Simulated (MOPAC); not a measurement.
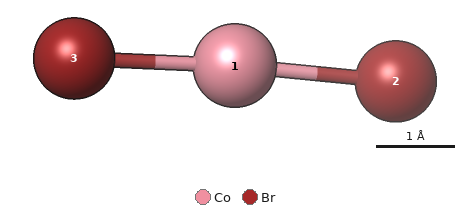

Figure 1. The structure (ball-and-stick view, seen at an oblique angle; atoms are numbered from 1 in the order of the input). Sticks mark near contacts.

# Excited-state calculation, with input and output: CoBr2 (part 1 of 2)

The run: excited-state calculation of CoBr2, multiplicity 4, SMILES [Br][Co][Br]. Method and program: PM7, ROHF, dispersion built in, COSMO solvent acetone (MOPAC 23.2.5).

The atoms were displaced at random from an optimised geometry.

**Input (br2co.mop)**
```
MECI C.I.=(7,3) EPS=20.5 1SCF CISD QUARTET ROOT=2 PM7 AUX(PRECISION=9) THREADS=1
Br2Co

Co -0.05401 1 -0.02896 1  0.00489 1
Br -0.01137 1 -0.09796 1  2.13152 1
Br -0.03880 1 -0.06268 1 -2.11758 1
```

**File mol.xyz**
```
3
Br2Co
Co    -0.054009    -0.028960     0.004892
Br    -0.011369    -0.097963     2.131519
Br    -0.038801    -0.062680    -2.117582
```

Hardware: 1 thread of Intel Xeon (Granite Rapids), 64 GiB of memory available, shared host.

Run as:
```bash
obabel mol.xyz -omop -xk "MECI C.I.=(7,3) EPS=20.5 1SCF CISD QUARTET ROOT=2 PM7 AUX(PRECISION=9) THREADS=1" -O br2co.mop
mopac br2co.mop
```

**Log**
```
MOPAC v23.2.5
PM7 CALCULATION RESULTS

 *  PM7        - The PM7 Hamiltonian to be used
 *  CISD       - C.I. USES 1 AND 2 ELECTRON EXCITATIONS
 *  QUARTET    - SPIN STATE DEFINED AS A QUARTET
 *  C.I.=(N,M) - 3 DOUBLY FILLED LEVELS USED IN A C.I. INVOLVING 7 M.O.'S
 *  ROOT       - IN A C.I. CALCULATION, ROOT "2" TO BE OPTIMIZED.
 *  EPS=20.5   - USE COSMO IMPLICIT SOLVATION MODEL
 *  1SCF       - DO 1 SCF AND THEN STOP
 *  THREADS=1  - MULTI-THREADING NOT USED
 *  AUX        - OUTPUT AUXILIARY INFORMATION
 *  MECI       - M.E.C.I. WORKING TO BE PRINTED
MECI C.I.=(7,3) EPS=20.5 1SCF CISD QUARTET ROOT=2 PM7 AUX(PRECISION=9) THREADS=1
 Br2Co

   ATOM   CHEMICAL          X               Y               Z
  NUMBER   SYMBOL      (ANGSTROMS)     (ANGSTROMS)     (ANGSTROMS)

     1      Co         -0.05401000  *  -0.02896000  *   0.00489000  *
     2      Br         -0.01137000  *  -0.09796000  *   2.13152000  *
     3      Br         -0.03880000  *  -0.06268000  *  -2.11758000  *

          CARTESIAN COORDINATES

    NO.       ATOM           X           Y           Z

     1        Co         -0.0540     -0.0290      0.0049
     2        Br         -0.0114     -0.0980      2.1315
     3        Br         -0.0388     -0.0627     -2.1176

           Empirical Formula: Co Br2  =     3 atoms

      MOLECULAR POINT GROUP   :   D2h

 QUARTET STATE CALCULATION

      THERE ARE   11 DOUBLY FILLED LEVELS

      RHF CALCULATION, NO. OF DOUBLY OCCUPIED LEVELS = 11

                       NO. OF SINGLY OCCUPIED LEVELS =    1

 -------------------------------------------------------------------------------
 MECI C.I.=(7,3) EPS=20.5 1SCF CISD QUARTET ROOT=2 PM7 AUX(PRECISION=9) THREADS=1
 Br2Co

     1SCF WAS SPECIFIED, SO BFGS WAS NOT USED
     SCF FIELD WAS ACHIEVED

                              PM7 CALCULATION

          FINAL HEAT OF FORMATION =          3.61817 KCAL/MOL =      15.13841 KJ/MOL
          VAN DER WAALS AREA      =        119.04 SQUARE ANGSTROMS

          DIELECTRIC ENERGY       =         -0.01451 EV
          COSMO AREA              =        119.04 SQUARE ANGSTROMS
          COSMO VOLUME            =        108.17 CUBIC ANGSTROMS

          IONIZATION POTENTIAL    =         10.474329 EV          STATE:   2 QUARTET ????
          HOMO (SOMO) LUMO (EV)   =       -9.944 ( -5.699) -1.625
          NO. OF FILLED LEVELS    =         11
          AND NO. OF OPEN LEVELS  =          1
          MOLECULAR WEIGHT        =        218.7412         POINT GROUP:  D2h

          MOLECULAR DIMENSIONS (Angstroms)

            Atom       Atom       Distance
           Br     3   Br     2     4.24933
           Br     2   Co     1     0.05892
           Co     1   Br     2     0.00000

          SCF CALCULATIONS        =          2

          WALL-CLOCK TIME         =      0.160 SECONDS
          COMPUTATION TIME        =      0.161 SECONDS

   ATOM   CHEMICAL          X               Y               Z
  NUMBER   SYMBOL      (ANGSTROMS)     (ANGSTROMS)     (ANGSTROMS)

     1      Co         -0.05401000  *  -0.02896000  *   0.00489000  *
     2      Br         -0.01137000  *  -0.09796000  *   2.13152000  *
     3      Br         -0.03880000  *  -0.06268000  *  -2.11758000  *

                             CARTESIAN COORDINATES

   1   Co       -0.054010000    -0.028960000     0.004890000
   2   Br       -0.011370000    -0.097960000     2.131520000
   3   Br       -0.038800000    -0.062680000    -2.117580000

           Empirical Formula: Co Br2  =     3 atoms

      MOLECULAR POINT GROUP   :   D2h

                  EIGENVALUES
 -28.24965 -26.78137 -15.54449 -12.32643 -11.87613 -11.09568 -11.03602 -11.01026
 -10.72122 -10.28612  -9.94387  -5.69934  -1.62457   0.96900  50.49791  50.64724
  52.20874 255.29777 256.55321 256.59422 256.90032 256.90063 257.29965 257.29999
 258.04952 258.08654 258.81786

              NET ATOMIC CHARGES AND DIPOLE CONTRIBUTIONS

  ATOM NO.   TYPE          CHARGE      No. of ELECS.   s-Pop       p-Pop       d-Pop
    1         Co           0.368424        8.6316     1.20972     0.11658     7.30528
    2         Br          -0.188241        7.1882     1.92044     5.26615     0.00165
    3         Br          -0.180184        7.1802     1.91928     5.25923     0.00167
 DIPOLE           X         Y         Z       TOTAL
 POINT-CHG.    -0.052     0.092    -0.086     0.136
 HYBRID        -0.051     0.090     0.014     0.104
 SUM           -0.102     0.181    -0.072     0.221

          ATOMIC ORBITAL ELECTRON POPULATIONS

     Atom    s        px        py        pz      x^2-y^2     xz        z^2       yz        xy
    1 Co   1.20972   0.01285   0.01305   0.09068   1.73899   1.29290   1.77125   1.20823   1.29392
    2 Br   1.92044   1.84550   1.88104   1.53961   0.00005   0.00042   0.00073   0.00041   0.00004
    3 Br   1.91928   1.84320   1.87933   1.53671   0.00005   0.00043   0.00073   0.00042   0.00004

          MULTI-ELECTRON CONFIGURATION INTERACTION CALCULATION

          COMPONENT OF SPIN  =  0.5

           NO OF CONFIGURATIONS CONSIDERED = 205

 CONFIGURATIONS CONSIDERED IN C.I.
 M.O. NUMBER :         9  10  11  12  13  14  15
          ENERGY

              1        1   1   1   1   0   0   0
         -2.0449       1   1   1   0   0   0   0

              2        1   1   1   1   0   0   0
         -2.1630       1   1   0   1   0   0   0

              3        1   1   1   1   0   0   0
         -2.2346       1   1   0   0   1   0   0

              4        1   1   1   1   0   0   0
          4.0293       1   1   0   0   0   1   0

              5        1   1   1   1   0   0   0
         52.4082       1   1   0   0   0   0   1

              6        1   1   1   1   0   0   0
         -1.9855       1   0   1   1   0   0   0

              7        1   1   1   1   0   0   0
         -2.6822       1   0   1   0   1   0   0

              8        1   1   1   1   0   0   0
          4.0805       1   0   1   0   0   1   0

              9        1   1   1   1   0   0   0
         52.7405       1   0   1   0   0   0   1

             10        1   1   1   1   0   0   0
         -2.0850       1   0   0   1   1   0   0

             11        1   1   1   1   0   0   0
          5.6714       1   0   0   1   0   1   0

             12        1   1   1   1   0   0   0
         53.5733       1   0   0   1   0   0   1

             13        1   1   1   1   0   0   0
          4.8109       1   0   0   0   1   1   0

             14        1   1   1   1   0   0   0
         52.7881       1   0   0   0   1   0   1

             15        1   1   1   1   0   0   0
         63.1040       1   0   0   0   0   1   1

             16        1   1   1   1   0   0   0
         -0.4515       0   1   1   1   0   0   0

             17        1   1   1   1   0   0   0
         -1.4151       0   1   1   0   1   0   0

             18        1   1   1   1   0   0   0
          5.0499       0   1   1   0   0   1   0

             19        1   1   1   1   0   0   0
         53.5765       0   1   1   0   0   0   1

             20        1   1   1   1   0   0   0
         -1.6015       0   1   0   1   1   0   0

             21        1   1   1   1   0   0   0
          5.8571       0   1   0   1   0   1   0

             22        1   1   1   1   0   0   0
         53.6258       0   1   0   1   0   0   1

             23        1   1   1   1   0   0   0
          4.7297       0   1   0   0   1   1   0

             24        1   1   1   1   0   0   0
         52.5736       0   1   0   0   1   0   1

             25        1   1   1   1   0   0   0
         62.5918       0   1   0   0   0   1   1

             26        1   1   1   1   0   0   0
         -1.1656       0   0   1   1   1   0   0

             27        1   1   1   1   0   0   0
          6.7920       0   0   1   1   0   1   0

             28        1   1   1   1   0   0   0
         54.8417       0   0   1   1   0   0   1

             29        1   1   1   1   0   0   0
          5.0395       0   0   1   0   1   1   0

             30        1   1   1   1   0   0   0
         53.1644       0   0   1   0   1   0   1

             31        1   1   1   1   0   0   0
         63.6814       0   0   1   0   0   1   1

             32        1   1   1   0   1   0   0
         -1.9809       1   1   1   0   0   0   0

             33        1   1   1   0   1   0   0
         -2.0225       1   1   0   1   0   0   0

             34        1   1   1   0   1   0   0
         -0.6959       1   1   0   0   1   0   0

             35        1   1   1   0   1   0   0
          4.1416       1   1   0   0   0   1   0

             36        1   1   1   0   1   0   0
         52.9403       1   1   0   0   0   0   1

             37        1   1   1   0   1   0   0
         -2.7627       1   0   1   1   0   0   0

             38        1   1   1   0   1   0   0
         -2.0612       1   0   1   0   1   0   0

             39        1   1   1   0   1   0   0
          3.2751       1   0   1   0   0   1   0

             40        1   1   1   0   1   0   0
         52.3549       1   0   1   0   0   0   1

             41        1   1   1   0   1   0   0
         -1.7269       0   1   1   1   0   0   0

             42        1   1   1   0   1   0   0
         -1.2923       0   1   1   0   1   0   0

             43        1   1   1   0   1   0   0
          3.7463       0   1   1   0   0   1   0

             44        1   1   1   0   1   0   0
         52.6927       0   1   1   0   0   0   1

             45        1   1   1   0   0   1   0
          3.3368       1   1   1   0   0   0   0

             46        1   1   1   0   0   1   0
          3.8043       1   1   0   1   0   0   0

             47        1   1   1   0   0   1   0
          3.7046       1   1   0   0   1   0   0

             48        1   1   1   0   0   1   0
         13.6347       1   1   0   0   0   1   0

             49        1   1   1   0   0   1   0
         61.1773       1   1   0   0   0   0   1

             50        1   1   1   0   0   1   0
          4.5739       1   0   1   1   0   0   0

             51        1   1   1   0   0   1   0
          3.8490       1   0   1   0   1   0   0

             52        1   1   1   0   0   1   0
         14.2780       1   0   1   0   0   1   0

             53        1   1   1   0   0   1   0
         62.1017       1   0   1   0   0   0   1

             54        1   1   1   0   0   1   0
          4.3302       0   1   1   1   0   0   0

             55        1   1   1   0   0   1   0
          3.3384       0   1   1   0   1   0   0

             56        1   1   1   0   0   1   0
         13.4696       0   1   1   0   0   1   0

             57        1   1   1   0   0   1   0
         61.1600       0   1   1   0   0   0   1

             58        1   1   1   0   0   0   1
         52.6890       1   1   1   0   0   0   0

             59        1   1   1   0   0   0   1
         52.6721       1   1   0   1   0   0   0

             60        1   1   1   0   0   0   1
         52.9922       1   1   0   0   1   0   0

             61        1   1   1   0   0   0   1
         61.6662       1   1   0   0   0   1   0

             62        1   1   1   0   0   0   1
        109.7816       1   1   0   0   0   0   1

             63        1   1   1   0   0   0   1
         52.6697       1   0   1   1   0   0   0

             64        1   1   1   0   0   0   1
         52.3646       1   0   1   0   1   0   0

             65        1   1   1   0   0   0   1
         61.5375       1   0   1   0   0   1   0

             66        1   1   1   0   0   0   1
        109.9340       1   0   1   0   0   0   1

             67        1   1   1   0   0   0   1
         52.7622       0   1   1   1   0   0   0

             68        1   1   1   0   0   0   1
         52.1902       0   1   1   0   1   0   0

             69        1   1   1   0   0   0   1
         61.0654       0   1   1   0   0   1   0

             70        1   1   1   0   0   0   1
        109.3285       0   1   1   0   0   0   1

             71        1   1   0   1   1   0   0
         -2.2116       1   1   1   0   0   0   0

             72        1   1   0   1   1   0   0
         -0.4310       1   1   0   1   0   0   0

             73        1   1   0   1   1   0   0
          0.9721       1   1   0   0   1   0   0

             74        1   1   0   1   1   0   0
          6.3187       1   1   0   0   0   1   0

             75        1   1   0   1   1   0   0
         54.6330       1   1   0   0   0   0   1

             76        1   1   0   1   1   0   0
         -1.8819       1   0   1   1   0   0   0

             77        1   1   0   1   1   0   0
         -1.1038       1   0   1   0   1   0   0

             78        1   1   0   1   1   0   0
          4.7416       1   0   1   0   0   1   0

             79        1   1   0   1   1   0   0
         53.3370       1   0   1   0   0   0   1

             80        1   1   0   1   1   0   0
         -1.7555       0   1   1   1   0   0   0

             81        1   1   0   1   1   0   0
         -1.2444       0   1   1   0   1   0   0

             82        1   1   0   1   1   0   0
          4.3034       0   1   1   0   0   1   0

             83        1   1   0   1   1   0   0
         52.7654       0   1   1   0   0   0   1

             84        1   1   0   1   0   1   0
          4.0998       1   1   1   0   0   0   0

             85        1   1   0   1   0   1   0
          6.3895       1   1   0   1   0   0   0

             86        1   1   0   1   0   1   0
          6.3663       1   1   0   0   1   0   0

             87        1   1   0   1   0   1   0
         16.8055       1   1   0   0   0   1   0

             88        1   1   0   1   0   1   0
         63.8638       1   1   0   0   0   0   1

             89        1   1   0   1   0   1   0
          6.4484       1   0   1   1   0   0   0

             90        1   1   0   1   0   1   0
          5.8001       1   0   1   0   1   0   0

             91        1   1   0   1   0   1   0
         16.7382       1   0   1   0   0   1   0

             92        1   1   0   1   0   1   0
         64.0775       1   0   1   0   0   0   1

             93        1   1   0   1   0   1   0
          5.2954       0   1   1   1   0   0   0

             94        1   1   0   1   0   1   0
          4.3801       0   1   1   0   1   0   0

             95        1   1   0   1   0   1   0
         15.0204       0   1   1   0   0   1   0

             96        1   1   0   1   0   1   0
         62.2264       0   1   1   0   0   0   1

             97        1   1   0   1   0   0   1
         52.6939       1   1   1   0   0   0   0

             98        1   1   0   1   0   0   1
         54.4993       1   1   0   1   0   0   0

             99        1   1   0   1   0   0   1
         54.8959       1   1   0   0   1   0   0

            100        1   1   0   1   0   0   1
         64.0790       1   1   0   0   0   1   0

            101        1   1   0   1   0   0   1
        111.7101       1   1   0   0   0   0   1

            102        1   1   0   1   0   0   1
         53.7862       1   0   1   1   0   0   0

            103        1   1   0   1   0   0   1
         53.5577       1   0   1   0   1   0   0

            104        1   1   0   1   0   0   1
         63.2397       1   0   1   0   0   1   0

            105        1   1   0   1   0   0   1
        111.1518       1   0   1   0   0   0   1

            106        1   1   0   1   0   0   1
         52.9693       0   1   1   1   0   0   0

            107        1   1   0   1   0   0   1
         52.4738       0   1   1   0   1   0   0

            108        1   1   0   1   0   0   1
         61.8581       0   1   1   0   0   1   0

            109        1   1   0   1   0   0   1
        109.6369       0   1   1   0   0   0   1

            110        1   1   0   0   1   1   0
          4.0000       1   1   1   0   0   0   0

            111        1   1   0   0   1   0   1
         52.6694       1   1   1   0   0   0   0

            112        1   1   0   0   0   1   1
         61.5403       1   1   1   0   0   0   0

            113        1   0   1   1   1   0   0
         -2.6330       1   1   1   0   0   0   0

            114        1   0   1   1   1   0   0
         -1.5631       1   1   0   1   0   0   0

            115        1   0   1   1   1   0   0
         -1.0776       1   1   0   0   1   0   0

            116        1   0   1   1   1   0   0
          5.7787       1   1   0   0   0   1   0

            117        1   0   1   1   1   0   0
         53.3210       1   1   0   0   0   0   1

            118        1   0   1   1   1   0   0
         -1.1286       1   0   1   1   0   0   0

            119        1   0   1   1   1   0   0
         -1.2683       1   0   1   0   1   0   0

            120        1   0   1   1   1   0   0
          6.0870       1   0   1   0   0   1   0

            121        1   0   1   1   1   0   0
         53.9104       1   0   1   0   0   0   1

            122        1   0   1   1   1   0   0
         -0.8336       0   1   1   1   0   0   0

            123        1   0   1   1   1   0   0
         -1.2402       0   1   1   0   1   0   0

            124        1   0   1   1   1   0   0
          5.8172       0   1   1   0   0   1   0

            125        1   0   1   1   1   0   0
         53.5073       0   1   1   0   0   0   1

            126        1   0   1   1   0   1   0
          4.1773       1   1   1   0   0   0   0

            127        1   0   1   1   0   1   0
          5.7564       1   1   0   1   0   0   0

            128        1   0   1   1   0   1   0
          4.8154       1   1   0   0   1   0   0

            129        1   0   1   1   0   1   0
         16.7644       1   1   0   0   0   1   0

            130        1   0   1   1   0   1   0
         63.0507       1   1   0   0   0   0   1

            131        1   0   1   1   0   1   0
          7.7006       1   0   1   1   0   0   0

            132        1   0   1   1   0   1   0
          6.1345       1   0   1   0   1   0   0

            133        1   0   1   1   0   1   0
         18.5824       1   0   1   0   0   1   0

            134        1   0   1   1   0   1   0
         65.1498       1   0   1   0   0   0   1

            135        1   0   1   1   0   1   0
          6.7161       0   1   1   1   0   0   0

            136        1   0   1   1   0   1   0
          4.8831       0   1   1   0   1   0   0

            137        1   0   1   1   0   1   0
         17.0332       0   1   1   0   0   1   0

            138        1   0   1   1   0   1   0
         63.4672       0   1   1   0   0   0   1

            139        1   0   1   1   0   0   1
         53.0525       1   1   1   0   0   0   0

            140        1   0   1   1   0   0   1
         54.1472       1   1   0   1   0   0   0

            141        1   0   1   1   0   0   1
         53.6261       1   1   0   0   1   0   0

            142        1   0   1   1   0   0   1
         64.3190       1   1   0   0   0   1   0

            143        1   0   1   1   0   0   1
        111.1780       1   1   0   0   0   0   1

            144        1   0   1   1   0   0   1
         55.3195       1   0   1   1   0   0   0

            145        1   0   1   1   0   0   1
         54.1732       1   0   1   0   1   0   0

            146        1   0   1   1   0   0   1
         65.3650       1   0   1   0   0   1   0

            147        1   0   1   1   0   0   1
        112.5052       1   0   1   0   0   0   1
```
